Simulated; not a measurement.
# PbS (h-MgO (five-fold) type): optics runs under varied settings

Which of these optics inputs for PbS (h-MgO (five-fold) type) end well? Each is run as it stands.

Program: an electronic-structure code. Level of theory: plane waves, PAW; the settings change from run to run, as each input shows. These are calculated values, not measurements.

1 further run of the same task is left out (it didn't finish).

## (1) Starting point

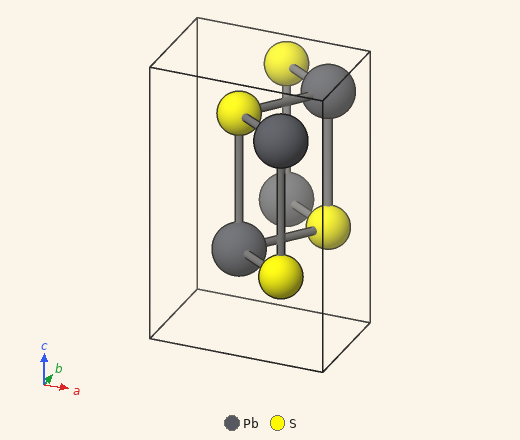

The starting structure, seen slightly off an axis (lead dark grey, sulfur yellow). 1×2×1 cells are drawn.

Structure file:

```
Pb S
1.0
     4.99709    0.00000    0.00000
    -2.49854    4.32761    0.00000
     0.00000    0.00000    5.99707
Pb S
2 2
Direct
  0.33333 0.66667 0.25000
  0.66667 0.33333 0.75000
  0.66667 0.33333 0.25000
  0.33333 0.66667 0.75000
```

Cell and atoms come from an earlier r2SCAN relaxation. No run includes spin-orbit coupling, which matters for Pb.

For scale, an earlier run with the standard settings (PBE, 6×6×4, gaussian width 0.1 eV, scissors 0 eV) gave ε∞ 8.86 (xx, yy), 13.31 (zz); tallest peak of ε₂: 23.0 at 3.30 eV.

## (2) Run 1

input.yaml reads:

```yaml
crystal:
  lattice:
    - [4.9970879594, 0.0, 0.0]
    - [-2.4985439797, 4.3276051178, 0.0]
    - [0.0, 0.0, 5.9970707147]
  atoms:
    - { symbol: Pb, position: [0.3333333333, 0.6666666667, 0.25] }
    - { symbol: Pb, position: [0.6666666667, 0.3333333333, 0.75] }
    - { symbol: S, position: [0.6666666667, 0.3333333333, 0.25] }
    - { symbol: S, position: [0.3333333333, 0.6666666667, 0.75] }
kpoints:
  mp_grid: { grid: [6, 6, 2] }
hamiltonian:
  xc: lda
scf:
  occupations: { method: fixed }
output:
  optics:
    e_range: [0, 20]
    de: 0.2
    sigma: 0.25
    scissors: 0.3
    scheme: fermi_dirac
    bands: scf
```

The run is started by

```sh
> dft run input.yaml --threads 4 --pin off --max-ram 3686MiB --backend cpu --events-out ev --progress --plain --runs-dir out
```

The log of the run:

```text
Warning: RAYON_NUM_THREADS=4 ignored (pool sized by the plan → 4); use --threads N
Engine: dft, x86_64-unknown-linux-gnu
Pseudopotentials: kind: paw
Pseudopotential: Pb, paw, valence charge 14, recommended cutoff 420 eV (normal), Pb.paw
Pseudopotential: S, paw, valence charge 6, recommended cutoff 420 eV (normal), S.paw
Functional definition: SPW92
  exchange = slater_x
  correlation = pw_c
Crystal: 4 atoms, lattice volume = 129.689 Å³
Basis set: ecut = 420 eV, 2523 PW (Γ)
Bands: 24, of which v1, the nominal top of the filled ones, is band 20 counted from 1 (19 counted from 0)
Symmetry: 24 space group operations
Space group: P63/mmc (ITA 194), of the structure as read, at distance tolerance 5.1e-5 Å
k-points: 14 of 72
Non-local potential: Pb, projectors of the file, l = 0: 2, l = 1: 2, l = 2: 2, l = 3: 2
Non-local potential: S, projectors of the file, l = 0: 2, l = 1: 2, l = 2: 2
PAW form: soft (Blöchl's): semilocal exchange-correlation on the pseudo side does not see the compensation charge
PAW frozen core: Pb, regenerated for the run's functional, and the local potential with it (the file was generated under x = pbe(κ = 0.804, μ = 0.2195149727645171), c = pbe(β = 0.06672455060314922))
PAW frozen core: S, regenerated for the run's functional, and the local potential with it (the file was generated under x = pbe(κ = 0.804, μ = 0.2195149727645171), c = pbe(β = 0.06672455060314922))
PAW one-centre angular grid: Pb, 590 points (default); XC on 64 Gauss nodes
PAW one-centre angular grid: S, 110 points (default); XC on 64 Gauss nodes
Initial density: superposition of atomic densities (neutral atoms: chi_scale 0, normalization atom), corrected by the library's trained network
Initial wavefunctions: pseudopotential atomic-orbital guess
Functional: x = slater, c = lda
SCF iter   1: F=—  HF=-24944.905626 eV  |F-HF|=—  |Δ(HF+E_count)|=         —  Δρ=4.88e-3  dr2=2.25e-2  ethr=1.77e-3  ⟨swp⟩=4.8  Hψ=1380  notcnv=0  defer=25
preconditioner: auto → Resta (q_TF=auto, 2.243 Å⁻¹)  ε∞=3.3  [insulator: Δε(μ)=1.210 eV  Ē_g=13.548 eV  n_scr=22 (ndim 8)  ℏωp=20.6 eV  f_vac=0.123  ε∞_Penn≈3.3]
SCF iter   2: F=—  HF=-24944.898524 eV  |F-HF|=—  |Δ(HF+E_count)|=   7.10e-3  Δρ=2.52e-3  dr2=4.87e-3  ethr=5.61e-5  ⟨swp⟩=2.0  Hψ=476  notcnv=0  defer=26
SCF iter   3: F=—  HF=-24944.897143 eV  |F-HF|=—  |Δ(HF+E_count)|=   1.38e-3  Δρ=4.39e-4  dr2=4.71e-4  ethr=1.22e-5  ⟨swp⟩=2.6  Hψ=614  notcnv=0  defer=26
SCF iter   4: F=—  HF=-24944.897023 eV  |F-HF|=—  |Δ(HF+E_count)|=   1.21e-4  Δρ=1.40e-4  dr2=2.60e-5  ethr=1.18e-6  ⟨swp⟩=2.0  Hψ=427  notcnv=0  defer=24
SCF iter   5: F=—  HF=-24944.897021 eV  |F-HF|=—  |Δ(HF+E_count)|=   1.67e-6  Δρ=4.56e-5  dr2=2.67e-6  ethr=6.50e-8  ⟨swp⟩=2.0  Hψ=616  notcnv=0  defer=3
SCF iter   6: F=—  HF=-24944.897020 eV  |F-HF|=—  |Δ(HF+E_count)|=   1.32e-6  Δρ=6.99e-6  dr2=4.80e-8  ethr=6.67e-9  ⟨swp⟩=2.0  Hψ=614  notcnv=0
SCF iter   7: F=—  HF=-24944.897020 eV  |F-HF|=—  |Δ(HF+E_count)|=   4.88e-9  Δρ=1.42e-6  dr2=2.99e-9  ethr=1.20e-10  ⟨swp⟩=2.9  Hψ=644  notcnv=0
SCF iter   8: F=—  HF=-24944.897020 eV  |F-HF|=—  |Δ(HF+E_count)|=  8.69e-10  Δρ=3.24e-7  dr2=1.59e-10  ethr=7.47e-12  ⟨swp⟩=2.9  Hψ=638  notcnv=0
SCF iter   9: F=-24944.897020 eV  HF=-24944.897020 eV  |F-HF|=3.64e-12  |Δ(HF+E_count)|=  3.27e-11  Δρ=2.58e-8  dr2=1.61e-12  ethr=1.00e-12  ⟨swp⟩=3.4  Hψ=1420  notcnv=0
SCF 1 converged in 9 iterations: F = -24944.897020 eV  dr2 = 1.61e-12
Optics k sum: 0 of 14 k-points
[...]
SCF converged after 9 iterations
Free energy (F): -24944.897020 eV
Harris-Foulkes:  -24944.897020 eV  (|F-HF|=3.64e-12)
Internal energy: -24944.897020 eV  (E = F + TS)
E sigma→0 (E₀):  -24944.897020 eV
Fermi energy:    5.527097 eV
--- Per-component energies (eV) ---
  E_band       = -216.699127
  E_kinetic    = 787.054190
  E_local      = -3011.224105  (includes V_loc(G=0)·N_el)
  E_nonlocal   = 766.926248
  E_hartree    = 1178.517924
  E_xc         = -630.460099
  E_vxc        = -441.692769  (∫ρ·V_xc dr)
  E_paw        = -21337.184355  (= ΣΔE_a)
  E_vpaw       = -674.798652  (= ΣTr[D̂ρ^β])
  E_aug_tail   = 0.000094  (compensation charges beyond the density's cutoff)
  E_ewald      = -2698.677884
  E_core_change = 0.150968  (= ΣΔE_core)
  E_smearing   = -0.000000  (= −TS)
  E_closure    = -0.000000  (closes the sum)
  Σ components = -24944.897020   (vs F -24944.897020, Δ=0.00e0)
--- Band table (eV; the first three rows and the last of 14) ---
  k-point 0: bands = ["-11.2019", "-11.0950", "-11.0950", "-11.0826", "-11.0777", "-11.0777", "-11.0772", "-11.0772", "-11.0445", "-11.0445", "-7.4191", "-5.9194", "-1.5755", "-0.5052", "0.9489", "2.4970", "2.4970", "3.6578", "3.6874", "3.6874", "7.3984", "7.3984", "8.7915", "8.7915"]
  k-point 1: bands = ["-11.1262", "-11.1262", "-11.0976", "-11.0976", "-11.0976", "-11.0976", "-11.0501", "-11.0501", "-11.0501", "-11.0501", "-6.7842", "-6.7842", "-1.5778", "-1.5778", "3.0873", "3.0873", "3.0873", "3.0873", "4.2069", "4.2069", "7.7188", "7.7188", "7.7188", "7.7188"]
  k-point 2: bands = ["-11.1979", "-11.0971", "-11.0965", "-11.0939", "-11.0774", "-11.0753", "-11.0709", "-11.0708", "-11.0477", "-11.0428", "-7.2855", "-5.9061", "-1.9170", "-0.8935", "1.0922", "2.2948", "2.8575", "3.4785", "3.5914", "4.0402", "7.1311", "7.8670", "8.6811", "9.1914"]
  k-point 13: bands = ["-11.1100", "-11.1100", "-11.0993", "-11.0993", "-11.0794", "-11.0794", "-11.0668", "-11.0668", "-11.0586", "-11.0586", "-6.2585", "-6.2585", "-3.0042", "-3.0042", "1.9652", "1.9652", "4.1608", "4.1608", "5.5271", "5.5271", "6.7660", "6.7660", "8.1636", "8.1636"]
```

Wall time 6.8 s (4 threads of Intel Xeon 6975P-C (Granite Rapids), shared host); peak memory 0.62 GiB.

From the head of optics.tsv:

```
# eps_inf(xx yy zz) = 7.618358 7.618358 13.243202
# eps_inf_bands = summed_by_request
# eps_inf_summed_bands(xx yy zz) = 7.618358 7.618358 13.243202
# eps2_relative_error = 0.0105
# eps_inf_relative_error = 0.0124
# f_sum_n_eff(xx yy zz) = 11.528544 11.528544 12.510170 of n_electrons = 40.000000
# n_bands = 24
# valid_up_to_ev = 0.436514
# least_direct_gap_ev = 1.238923e0 at k(fractional) = 0.333333 0.333333 -0.500000, k_point = 13, channel = 0, bands = 19 20 (counted from 0)
```

The dielectric function from optics.tsv (yy equals xx), first rows only: with so few bands summed, no part of the spectrum is complete:

```csv
E (eV),ε₂ xx,ε₂ zz,ε₁ xx,ε₁ zz
0.00,0.00,0.00,7.62,13.24
0.20,0.00,0.03,7.64,13.33
0.40,0.01,0.07,7.72,13.59
0.60,0.02,0.16,7.84,14.06
0.80,0.04,0.36,8.04,14.78
1.00,0.08,0.77,8.30,15.79
1.20,0.17,1.59,8.66,17.10
1.40,0.33,3.08,9.10,18.57
1.60,0.59,5.45,9.63,19.84
1.80,1.00,8.65,10.24,20.41
```

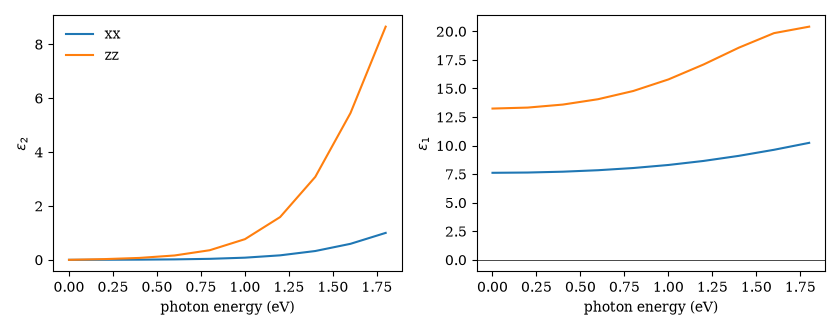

Imaginary (left) and real part (right) of the dielectric function.

## (3) Run 2

input.yaml, as its differences from that of step 2:

```diff
@@ -13,3 +13,3 @@
 hamiltonian:
-  xc: lda
+  xc: r2scan
 scf:
@@ -18,7 +18,11 @@
   optics:
-    e_range: [0, 20]
-    de: 0.2
-    sigma: 0.25
-    scissors: 0.3
-    scheme: fermi_dirac
-    bands: scf
+    e_range: [2, 30]
+    de: 0.05
+    sigma: 0.4
+    scissors: 0.6
+    scheme: gaussian
+    bands: { spectra_wanted_up_to: 30 }
+  write_density: true
+  write_potential: true
+  elf: true
+  volumetric_format: npy
```

The run is started by

```sh
> dft run input.yaml --threads 4 --pin off --max-ram 3686MiB --backend cpu --events-out ev --progress --plain --runs-dir out
```

The log of the run:

```text
Warning: RAYON_NUM_THREADS=4 ignored (pool sized by the plan → 4); use --threads N
Engine: dft, x86_64-unknown-linux-gnu
Pseudopotentials: kind: paw
Pseudopotential: Pb, paw, valence charge 14, recommended cutoff 500 eV (meta_gga), Pb.paw
Pseudopotential: S, paw, valence charge 6, recommended cutoff 500 eV (meta_gga), S.paw
Functional definition: r2SCAN
  parameter k0 = 0.174
  parameter k1 = 0.065
  parameter a1 = 4.9479
  exchange = r2scan_x(k0 = k0, k1 = k1, a1 = a1)
  correlation = r2scan_c
Crystal: 4 atoms, lattice volume = 129.689 Å³
Basis set: ecut = 500 eV, 3303 PW (Γ), exchange–correlation on 160×160×180 points (64 copies of the dense FFT grid, shifted against one another)
Bands: 24, of which v1, the nominal top of the filled ones, is band 20 counted from 1 (19 counted from 0)
Symmetry: 24 space group operations
Space group: P63/mmc (ITA 194), of the structure as read, at distance tolerance 5.1e-5 Å
k-points: 14 of 72
Non-local potential: Pb, projectors of the file, l = 0: 2, l = 1: 2, l = 2: 2, l = 3: 2
Non-local potential: S, projectors of the file, l = 0: 2, l = 1: 2, l = 2: 2
PAW form: soft (Blöchl's): semilocal exchange-correlation on the pseudo side does not see the compensation charge
PAW frozen core: Pb, regenerated for the run's functional (the file was generated under x = pbe(κ = 0.804, μ = 0.2195149727645171), c = pbe(β = 0.06672455060314922))
PAW frozen core: S, regenerated for the run's functional (the file was generated under x = pbe(κ = 0.804, μ = 0.2195149727645171), c = pbe(β = 0.06672455060314922))
PAW one-centre angular grid: Pb, 590 points (default); XC on 160 Gauss nodes
PAW one-centre angular grid: S, 302 points (default); XC on 160 Gauss nodes
Initial density: superposition of atomic densities (neutral atoms: chi_scale 0, normalization atom), corrected by the library's trained network
Initial wavefunctions: pseudopotential atomic-orbital guess
Functional: x = r2scan, c = r2scan; τ floored in thin density (d = 2e-4 eV/Å³)
SCF iter   1: F=—  HF=-25655.177650 eV  |F-HF|=—  |Δ(HF+E_count)|=         —  Δρ=6.48e-3  dr2=5.01e-2  dr2_τ=8.83e-3  ethr=1.77e-3  ⟨swp⟩=4.7  Hψ=1427  notcnv=0  defer=25
preconditioner: auto → Resta (q_TF=auto, 2.243 Å⁻¹)  ε∞=3.0  [insulator: Δε(μ)=1.713 eV  Ē_g=14.480 eV  n_scr=22 (ndim 8)  ℏωp=20.6 eV  f_vac=0.122  ε∞_Penn≈3.0]
SCF iter   2: F=—  HF=-25655.191060 eV  |F-HF|=—  |Δ(HF+E_count)|=   1.34e-2  Δρ=3.21e-3  dr2=1.26e-2  dr2_τ=3.11e-4  ethr=1.25e-4  ⟨swp⟩=2.9  Hψ=755  notcnv=0  defer=26
SCF iter   3: F=—  HF=-25655.192122 eV  |F-HF|=—  |Δ(HF+E_count)|=   1.06e-3  Δρ=7.45e-4  dr2=5.38e-4  dr2_τ=2.73e-5  ethr=3.15e-5  ⟨swp⟩=3.0  Hψ=646  notcnv=0  defer=26
SCF iter   4: F=—  HF=-25655.192408 eV  |F-HF|=—  |Δ(HF+E_count)|=   2.85e-4  Δρ=1.97e-4  dr2=8.82e-5  dr2_τ=8.22e-6  ethr=1.34e-6  ⟨swp⟩=2.1  Hψ=493  notcnv=0  defer=26
SCF iter   5: F=—  HF=-25655.192408 eV  |F-HF|=—  |Δ(HF+E_count)|=   2.01e-7  Δρ=4.75e-5  dr2=2.88e-6  dr2_τ=1.12e-7  ethr=2.21e-7  ⟨swp⟩=2.0  Hψ=458  notcnv=0  defer=13
SCF iter   6: F=—  HF=-25655.192453 eV  |F-HF|=—  |Δ(HF+E_count)|=   4.53e-5  Δρ=1.25e-5  dr2=2.05e-7  dr2_τ=4.29e-9  ethr=7.21e-9  ⟨swp⟩=2.1  Hψ=621  notcnv=0  defer=2
SCF iter   7: F=—  HF=-25655.192453 eV  |F-HF|=—  |Δ(HF+E_count)|=   1.26e-7  Δρ=1.84e-6  dr2=6.47e-9  dr2_τ=2.00e-10  ethr=5.14e-10  ⟨swp⟩=3.0  Hψ=624  notcnv=0  defer=2
SCF iter   8: F=—  HF=-25655.192453 eV  |F-HF|=—  |Δ(HF+E_count)|=   7.33e-9  Δρ=4.85e-7  dr2=4.88e-10  dr2_τ=1.65e-11  ethr=1.62e-11  ⟨swp⟩=2.0  Hψ=476  notcnv=0  defer=2
SCF iter   9: F=-25655.192453 eV  HF=-25655.192453 eV  |F-HF|=7.28e-12  |Δ(HF+E_count)|=  9.09e-11  Δρ=6.42e-8  dr2=9.64e-12  dr2_τ=1.88e-13  ethr=1.00e-12  ⟨swp⟩=4.4  Hψ=1510  notcnv=0
SCF 1 converged in 9 iterations: F = -25655.192453 eV  dr2 = 9.64e-12
NSCF: frozen V_eff on 14 k-points
Optics k sum: 0 of 14 k-points
[...]
output.optics: what the bands over the 105 summed would add to eps1, eps2 and the energy-loss function is held between a lower and an upper bound (6 Lanczos steps). eps1, eps2 and their loss function (loss_summed_bands) are given on every row as the summed bands alone make them. Along an axis, on a row where the two bounds hold the loss function to about 1 % of the greater of itself and 0.5 % of |1/eps|, its cell (loss_completed) is given, with the completed eps1 and eps2 that it is formed of (a cell that is left empty reads nan in the table and null in the record). The two bounds hold it so along every axis on all 561 rows up to 30.000 eV. The run works to bound the rows up to 30.000 eV and no higher ones: a peak of the loss function over that energy may be left empty with no warning. To have the run work for it, set output.optics.bands.spectra_wanted_up_to to a higher energy. perfect_screening_sum, loss_f_sum_n_eff and, beside carriers, perfect_screening_limit are those of loss_summed_bands: over the bounded function the two sums would run over rows that are not all bounded, and lack what the bands left out lay past the top of the energy grid. Bounded is said of the bands left out alone, which are those that the basis at basis.ecutwfc holds: it says nothing of that cutoff, of the k-point mesh, of what the sum inside its cells errs by (eps2_relative_error), of the factors of all_electron_strengths, nor of how far the SCF is converged. The bands left out are taken at the k-points, and what their mean over the points' cells stands off that by is in neither bound: the run's estimate of it, which the test of a row counts in, is 0.12 % of |eps| at the most among the values given; where the mean stood off by over 0.5 % the points' spread read 0.1 to 3 times that
SCF converged after 9 iterations
Free energy (F): -25655.192453 eV
Harris-Foulkes:  -25655.192453 eV  (|F-HF|=7.28e-12)
Internal energy: -25655.192453 eV  (E = F + TS)
E sigma→0 (E₀):  -25655.192453 eV
Fermi energy:    5.703277 eV
--- Per-component energies (eV) ---
  E_band       = -228.776563
  E_kinetic    = 785.048818
  E_local      = -3004.650339  (includes V_loc(G=0)·N_el)
  E_nonlocal   = 757.903020
  E_hartree    = 1184.166021
  E_xc         = -600.921051
  E_vxc        = -480.015386  (∫ρ·V_xc dr)
  E_paw        = -22079.772547  (= ΣΔE_a)
  E_vpaw       = -685.597352  (= ΣTr[D̂ρ^β])
  E_aug_tail   = 0.000039  (compensation charges beyond the density's cutoff)
  E_vtau       = 30.202702  (kinetic-family band-sum trace: ∫τ·v_τ [+ j·A + Jᵃ·Aᵃ] dr)
  E_ewald      = -2698.677884
  E_core_change = 1.711471  (= ΣΔE_core)
  E_smearing   = -0.000000  (= −TS)
  E_closure    = 0.000000  (closes the sum)
  Σ components = -25655.192453   (vs F -25655.192453, Δ=0.00e0)
--- Band table (eV; the first three rows and the last of 14) ---
  k-point 0: bands = ["-11.7804", "-11.6738", "-11.6738", "-11.6508", "-11.6508", "-11.6506", "-11.6506", "-11.6499", "-11.6258", "-11.6258", "-7.8618", "-6.3771", "-1.4030", "-0.2906", "1.0252", "2.5361", "2.5361", "3.6916", "3.6921", "3.6921", "7.9050", "7.9050", "9.3156", "9.3156"]
  k-point 1: bands = ["-11.6980", "-11.6980", "-11.6733", "-11.6733", "-11.6733", "-11.6733", "-11.6276", "-11.6276", "-11.6276", "-11.6276", "-7.2298", "-7.2298", "-1.4528", "-1.4528", "3.1147", "3.1147", "3.1147", "3.1147", "4.3316", "4.3316", "8.2170", "8.2170", "8.2170", "8.2170"]
  k-point 2: bands = ["-11.7761", "-11.6758", "-11.6728", "-11.6674", "-11.6503", "-11.6477", "-11.6442", "-11.6416", "-11.6288", "-11.6241", "-7.7276", "-6.3678", "-1.7764", "-0.7286", "1.1686", "2.3341", "2.9410", "3.5190", "3.5992", "4.0951", "7.6185", "8.3854", "9.2111", "9.7379"]
  k-point 13: bands = ["-11.6809", "-11.6809", "-11.6751", "-11.6751", "-11.6572", "-11.6572", "-11.6450", "-11.6450", "-11.6332", "-11.6332", "-6.7323", "-6.7323", "-2.9418", "-2.9418", "2.0024", "2.0024", "4.1691", "4.1691", "5.7033", "5.7033", "7.4162", "7.4162", "8.7316", "8.7316"]
```

It took 21 s on 4 threads of Intel Xeon 6975P-C (Granite Rapids), shared host; peak memory 1.3 GiB.

optics.tsv begins:

```
# eps_inf(xx yy zz) = 7.317731 7.317731 9.679400
# eps_inf_bands = all
# eps_inf_summed_bands(xx yy zz) = 7.292020 7.292020 9.653647
# eps_inf_completed(xx yy zz) = 7.317731 7.317731 9.679400
# eps2_relative_error = 0.0029
# eps_inf_relative_error = 0.0051
# f_sum_n_eff(xx yy zz) = 42.018642 42.018642 41.954502 of n_electrons = 40.000000
# n_bands = 105
# n_bands_set_by = photon_energy
# valid_up_to_ev = 37.679426
# least_direct_gap_ev = 1.712901e0 at k(fractional) = 0.333333 0.333333 -0.500000, k_point = 13, channel = 0, bands = 19 20 (counted from 0)
```

The dielectric function from optics.tsv (yy equals xx), one row in 36 (narrow peaks fall between the rows):

```csv
E (eV),ε₂ xx,ε₂ zz,ε₁ xx,ε₁ zz
2.00,0.05,0.47,8.85,13.88
3.80,9.64,16.37,13.48,14.43
5.60,10.35,5.74,0.95,-4.89
7.40,2.69,1.91,-1.65,-0.53
9.20,2.83,2.75,-0.53,0.15
11.00,1.60,1.87,-0.39,-0.51
12.80,1.16,1.38,-0.52,-0.65
14.60,0.68,0.57,-0.39,-0.30
16.40,0.33,0.33,0.02,0.06
18.20,0.19,0.21,0.42,0.44
20.00,0.47,0.49,0.74,0.70
21.80,0.43,0.40,0.52,0.52
23.60,0.20,0.13,0.43,0.51
25.40,0.19,0.25,0.62,0.63
27.20,0.15,0.16,0.81,0.76
29.00,0.23,0.21,0.81,0.84
```

Tallest peaks of ε₂ (mean of the periodic axes): 17.7 at 4.25 eV, 8.8 at 5.70 eV, 3.1 at 8.10 eV.

[end of part 1 of 2]
